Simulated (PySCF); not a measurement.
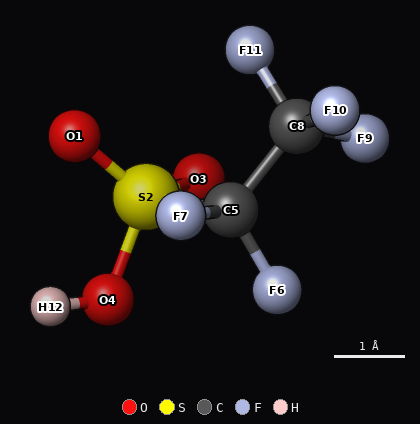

*The structure (ball-and-stick view, seen at a tilt; atoms are numbered from 1 in the order of the input).*

Bond lengths as drawn: C–C 1.53 Å, C–F 1.33 to 1.34 Å, C–S 1.88 Å, H–O 0.96 Å and O–S 1.41 to 1.58 Å.

Run report: C₂HF₅O₃S, NMR shielding calculation

The run: NMR shielding calculation of C₂HF₅O₃S. Method and program: GIAO PW91/pcSseg-1 NMR shielding, non-relativistic, gas phase (PySCF 2.14.0).

The geometry comes from this level: GFN2-xTB. It belongs to a series of runs on one base structure; here: PW91/pcSseg-1; level_shift 0.1. Figures and captions count atoms from 1; the log counts them from 0 in places.

## Input file
```
{"job": {"kind": "nmr", "xc": "PW91", "basis": "pcSseg-1", "pop": false, "scf": {"level_shift": 0.1}}, "charge": 0, "multiplicity": 1}
O      1.093959    -0.982890     1.682172
S      1.132596    -0.557871     0.331190
O      1.127952    -1.469999    -0.743308
O      2.301916     0.482542     0.146281
C     -0.317295     0.607111     0.064318
F     -0.049378     1.404727    -0.976540
F     -0.415546     1.378624     1.158475
C     -1.587424    -0.216481    -0.173711
F     -1.657145    -0.607213    -1.438782
F     -2.706950     0.443727     0.112245
F     -1.556230    -1.305890     0.594314
H      2.634745     0.822928     0.982037
```

The first line tells a small driver script what to run in PySCF; the rest is the geometry in Å.

Run on 1 CPU thread, shared host.

Run as:
```bash
OMP_NUM_THREADS=1 python <driver script> task.json out
```

## What the program printed
```
final grid: 131184 points
cycle   1  E = -1198.9131570386  dE =  2.971e+00  |g| = 1.889e+00  |ddm| = 3.537e+00
cycle   2  E = -1196.8414871262  dE =  2.072e+00  |g| = 4.018e+00  |ddm| = 3.666e+00
cycle   3  E = -1199.4733867782  dE = -2.632e+00  |g| = 5.426e-01  |ddm| = 2.262e+00
cycle   4  E = -1199.5170495906  dE = -4.366e-02  |g| = 2.207e-01  |ddm| = 4.502e-01
cycle   5  E = -1199.5251151310  dE = -8.066e-03  |g| = 4.066e-02  |ddm| = 1.441e-01
cycle   6  E = -1199.5254123837  dE = -2.973e-04  |g| = 1.370e-02  |ddm| = 3.610e-02
cycle   7  E = -1199.5254384657  dE = -2.608e-05  |g| = 5.962e-03  |ddm| = 8.873e-03
cycle   8  E = -1199.5254438326  dE = -5.367e-06  |g| = 2.037e-03  |ddm| = 4.559e-03
cycle   9  E = -1199.5254444712  dE = -6.386e-07  |g| = 5.925e-04  |ddm| = 1.373e-03
cycle  10  E = -1199.5254445127  dE = -4.150e-08  |g| = 3.227e-04  |ddm| = 4.981e-04
cycle  11  E = -1199.5254445294  dE = -1.671e-08  |g| = 6.009e-05  |ddm| = 2.055e-04
cycle  12  E = -1199.5254445301  dE = -6.198e-10  |g| = 1.625e-05  |ddm| = 5.598e-05
level shift removed, Fock matrix diagonalised once more
converged SCF energy = -1199.5254445301

GIAO shielding tensors (ppm)
atom      isotropic    diamagn.    paramagn.     s11        s22        s33       span
  0 O       95.156     399.757    -304.601     58.259    100.186    127.024     68.765
  1 S      198.181    1052.325    -854.143     39.246    138.026    417.272    378.026
  2 O      109.818     399.872    -290.054     77.020    123.239    129.194     52.174
  3 O      145.386     391.645    -246.259     74.864     78.432    282.862    207.998
  4 C       53.829     250.468    -196.639     39.926     59.340     62.222     22.296
  5 F      279.083     473.500    -194.417    208.396    304.104    324.748    116.352
  6 F      282.617     473.368    -190.751    207.110    309.447    331.294    124.184
  7 C       49.512     243.855    -194.343     33.411     54.935     60.190     26.779
  8 F      239.387     472.604    -233.216    164.859    242.282    311.021    146.161
  9 F      247.076     469.438    -222.361    175.320    241.203    324.706    149.386
 10 F      236.058     474.800    -238.742    169.335    230.388    308.452    139.117
 11 H       26.494      30.111      -3.617     20.688     22.099     36.697     16.009
```

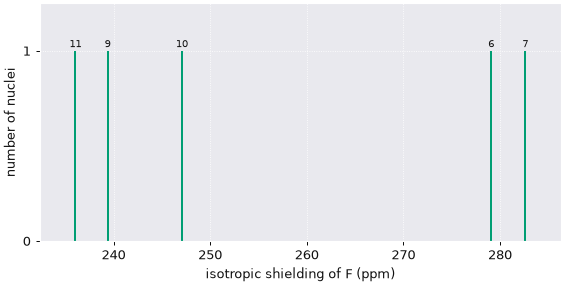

*Isotropic shieldings of the fluorine nuclei in this fixed geometry, labelled by atom number; shielding grows to the right, so chemical shift grows to the left.*

The least shielded is F11 (236.1 ppm), the most shielded F7 (282.6 ppm).

## Key numbers

| quantity | value |
| --- | --- |
| outcome | converged |
| total energy | −1199.525445 hartree |
| HOMO | −8.20 eV |
| LUMO | −1.25 eV |
| dipole moment | 2.81 D |
| isotropic shielding, O | 95.2 to 145.4 ppm |
| isotropic shielding, S | 198.2 ppm |
| isotropic shielding, C | 49.5 to 53.8 ppm |
| isotropic shielding, F | 236.1 to 282.6 ppm |
| isotropic shielding, H | 26.5 ppm |
| wall time | 60 s |
| peak memory | 0.78 GiB |

## Notes

Settings chosen away from the usual ones: PW91/pcSseg-1; level_shift 0.1.

Hardware: one thread of Arm Neoverse N1. The machine was shared with other jobs.
